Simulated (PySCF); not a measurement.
**H10NPSi3 (SMILES N[SiH2]P[SiH2][SiH3]): density, localisation and related maps**

Input file:

```
{"job": {"kind": "uv", "xc": "B3LYP", "basis": "def2-SVPD", "nstates": 8, "ntriplets": 3}, "charge": 0, "multiplicity": 1}
N     -2.670900    -0.754978     0.396958
Si    -2.028192     0.767990    -0.078957
P     -0.541770     0.273465    -1.667927
Si     0.992706    -0.927418    -0.563527
Si     2.948041     0.261963    -0.192019
H     -3.439765    -0.779034     1.046126
H     -2.783665    -1.472503    -0.301684
H     -1.454012     1.350390     1.137932
H     -2.966408     1.723911    -0.685973
H      0.101259     1.488307    -1.576790
H      1.183025    -2.106896    -1.423504
H      0.393998    -1.445687     0.675658
H      3.817965    -0.426882     0.763531
H      3.738304     0.452572    -1.411303
H      2.705000     1.602789     0.353910
```

Command:

```sh
OMP_NUM_THREADS=1 python probes_run.py task.json out
```

Geometry: GFN2-xTB.

All numbers below come from B3LYP/def2-SVPD, SCF density, gas phase (PySCF 2.14.0).

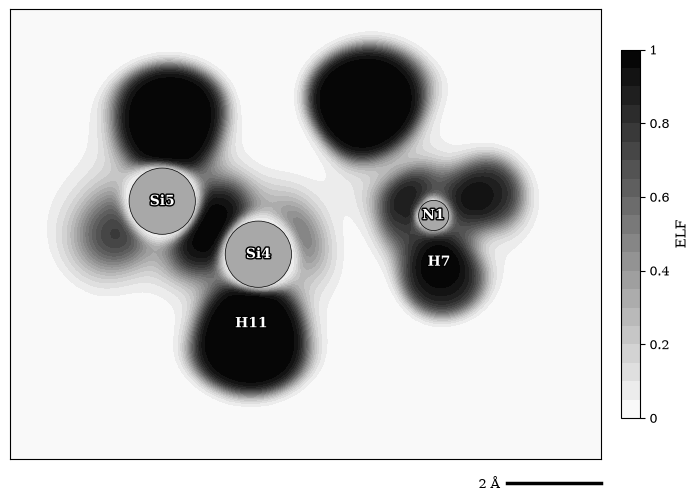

Figure 1. ELF on the plane of atoms Si5, Si4 and H11. Grey discs cover the atomic cores.

> What does the map show?

- Atoms in the plane: N, Si and H.
- Si–Si (2.32 Å): the ELF peaks at about 1 between the atoms: localised, covalent bonding.
- N–H (1.01 Å): the ELF climbs to about 1 towards the hydrogen, as it does in any bond to H: an ordinary covalent bond to hydrogen.
- Si–H (1.47 Å): the ELF climbs to about 1 towards the hydrogen.

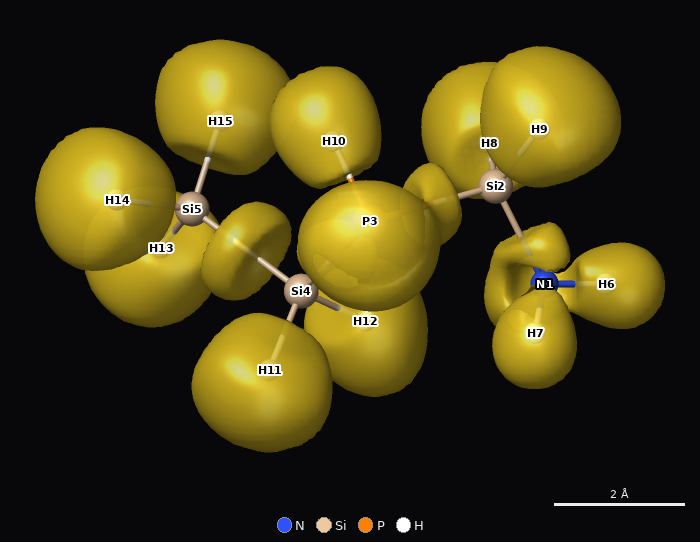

Figure 2. Isosurface of the electron localisation function at 0.8 (yellow), seen at a tilt. Core shells and regions of very low density are left out.

> Describe the localisation domains.

The surface consists of one region between bonded Si–Si atoms (shared pairs), eight regions around hydrogen nuclei, one region on P in which the atom's valence shell and bonds are merged and one joined region spread over several atoms (H, N), in which their bonds and any lone pairs are merged.


Si–N (1.72 Å): the ELF peaks at about 0.90 between the atoms: a shared but strongly polarised pair. Si–P (2.23 Å): the ELF peaks at about 0.95 between the atoms: a covalent bond.

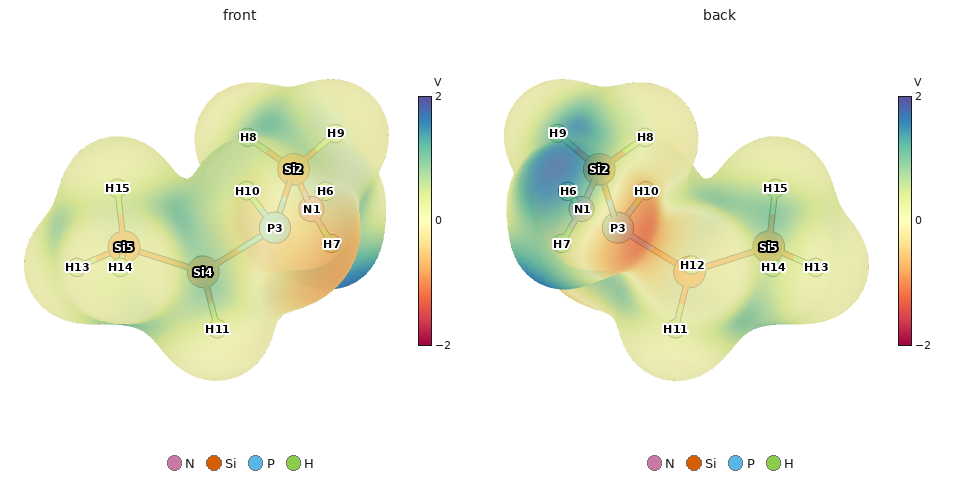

Figure 3. The molecular electrostatic potential painted on the density surface at 0.002 e/bohr³, seen from the front and from behind; the colour scale runs from red (negative) to blue (positive).

> Describe the electrostatic potential map.

The most negative region (about −1.1 V) lies over N1, the most positive (about +1.7 V) over H6 and H7. N1 is a likely acceptor of a hydrogen bond.

> What dipole moment does the calculation give?

Its dipole moment is 1.23 D.

Timing: the TDDFT B3LYP/def2-SVPD run behind this (15 atoms in its input) took 34 s of wall time on one thread of Arm Neoverse V2, with a peak memory of 0.73 GiB. The host was shared with other jobs, which can slow a run.
